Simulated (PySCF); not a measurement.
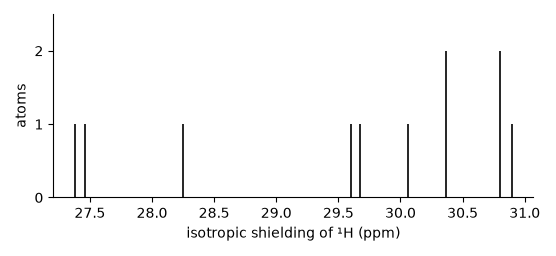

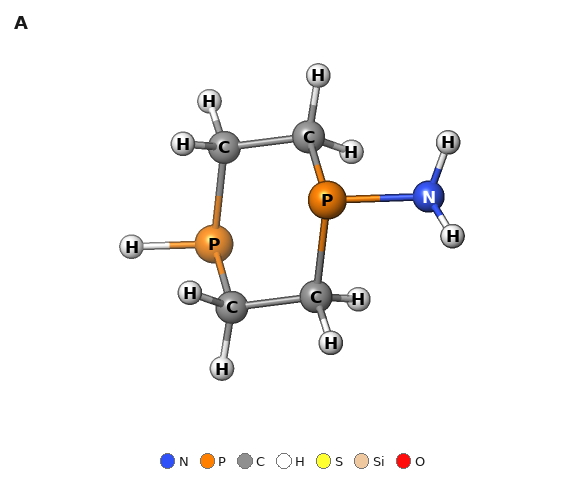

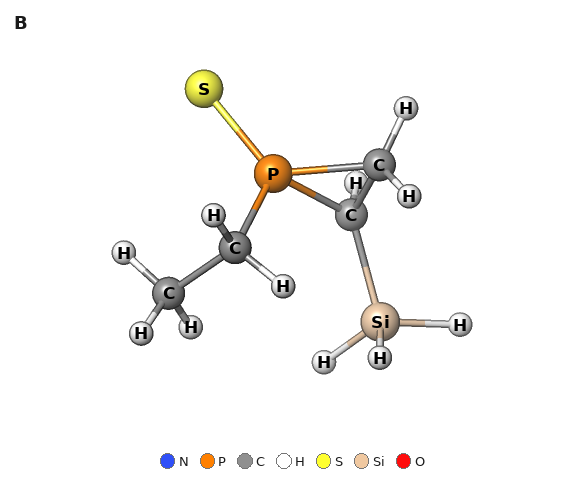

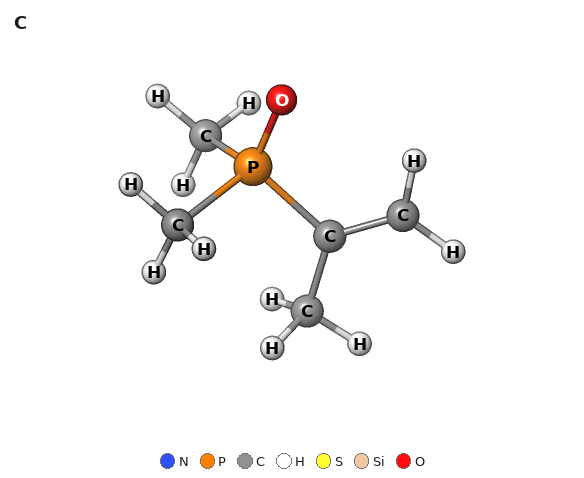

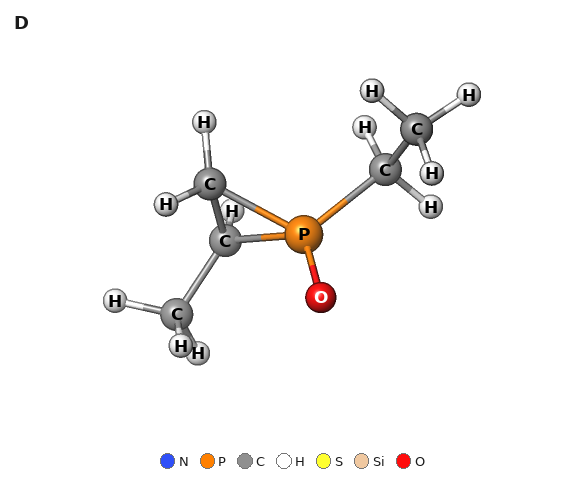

The sticks are computed shieldings of one of the molecules, for one fixed geometry (GFN2-xTB) with near-equal lines merged to their mean. Low shielding means a high chemical shift. Method: GIAO PBE0/pcSseg-1 NMR shielding, non-relativistic, gas phase (PySCF 2.14.0).

Which molecule gives this pattern?

B, `CC[P@@]1(=S)C[C@H]1[SiH3]`. Its 11 H atoms give lines at 27.38, 27.46, 28.25, 29.60, 29.68, 30.06, 30.36 (2 atoms), 30.80 (2 atoms), 30.89 ppm.

The geometry is semi-empirical. Around P, Si such bond lengths and angles can be off by a tenth of an ångström or more and by several degrees, and values that hang on the shape move with them.

Time and hardware: 4 timed runs behind this (PBE0/pcSseg-1 NMR shielding; inputs of 18 atoms) took 76 s to 1.9 min of wall time each, on one thread (processor not recorded).
